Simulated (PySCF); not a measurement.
# C$_{2}$H$_{8}$BFGe (SMILES CC[B](F)[GeH3]): what the fields show

```yaml
atoms:
  - { symbol: C, position_ang: [1.4461, 0.7671, 0.0336] }
  - { symbol: C, position_ang: [1.1057, -0.6882, -0.2848] }
  - { symbol: B, position_ang: [-0.4193, -1.0619, -0.1509] }
  - { symbol: F, position_ang: [-0.7492, -2.3280, -0.3398] }
  - { symbol: Ge, position_ang: [-1.9279, 0.2329, 0.2509] }
  - { symbol: H, position_ang: [1.1897, 0.9985, 1.0661] }
  - { symbol: H, position_ang: [0.8828, 1.4389, -0.6133] }
  - { symbol: H, position_ang: [2.5066, 0.9633, -0.1083] }
  - { symbol: H, position_ang: [1.7030, -1.3493, 0.3523] }
  - { symbol: H, position_ang: [1.4308, -0.9179, -1.3061] }
  - { symbol: H, position_ang: [-2.2150, 1.1977, -0.8560] }
  - { symbol: H, position_ang: [-1.7021, 1.1421, 1.4158] }
  - { symbol: H, position_ang: [-3.2555, -0.3949, 0.5228] }
```

Geometry: GFN2-xTB.

Method: CAM-B3LYP/def2-SVPD, SCF density, gas phase in PySCF 2.14.0.

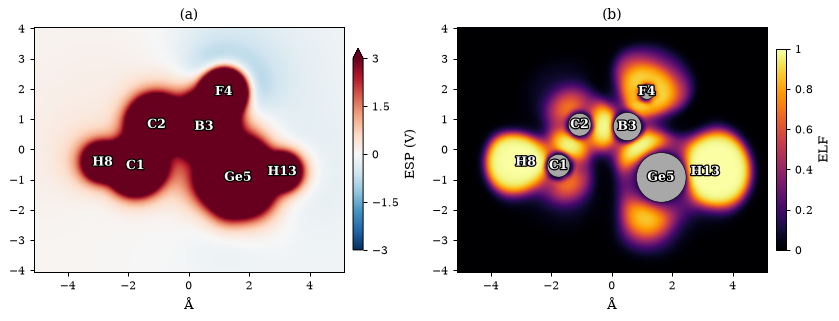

Figure 1. (a) molecular electrostatic potential; (b) ELF on the plane of atoms C1, C2 and B3. Grey discs cover the atomic cores in the ELF map.

### What do the fields say about this system?

- Atoms in the plane: C, B, F, Ge and H.
- B–F (1.32 Å): the ELF peaks at about 0.85 between the atoms; a shared but strongly polarised pair.
- C–C (1.53 Å): the ELF peaks at about 0.95 between the atoms: a covalent bond.
- C–B (1.58 Å): the ELF peaks at about 1 between the atoms (localised, covalent bonding).
- Ge–B (2.03 Å): the ELF peaks at about 1 between the atoms; a shared electron pair.
- C–H (1.09 Å): the ELF climbs to about 1 towards the hydrogen, as it does in any bond to H (an ordinary covalent bond to hydrogen).
- The ELF also peaks beside F4, away from the bonds: lone-pair regions.
- In this plane, outside the dense part of the molecule, the potential is most negative (−0.8 V) near F4.

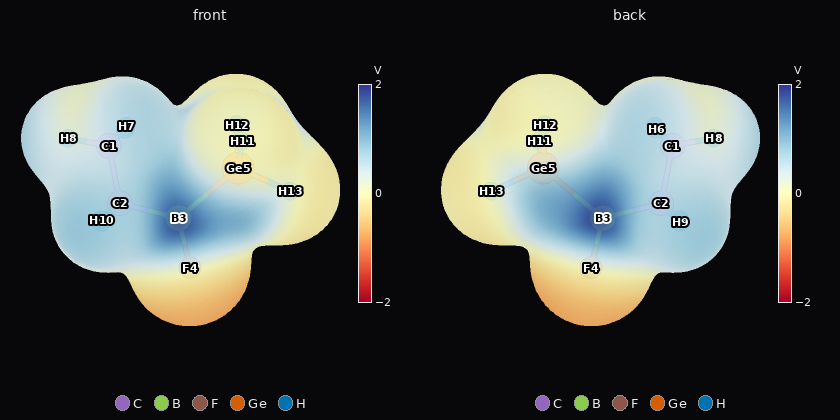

Figure 2. The electrostatic potential painted on the density surface at 0.002 e/bohr³, seen from the front and from behind; the colour scale runs from red (negative) to blue (positive).

### Where is the surface potential most negative and most positive?

The most negative region (about −0.7 V, or −16 kcal/mol for a unit charge) lies over F4, the most positive (about +1.8 V, or +42 kcal/mol for a unit charge) over B3.

### What dipole moment does the calculation give?

Its dipole moment is 1.49 D.

Timing: the TDDFT CAM-B3LYP/def2-SVPD run behind this (13 atoms in its input) took 59 s of wall time on one thread of Arm Neoverse N1, with a peak memory of 0.77 GiB. The host was shared with other jobs, which can slow a run.
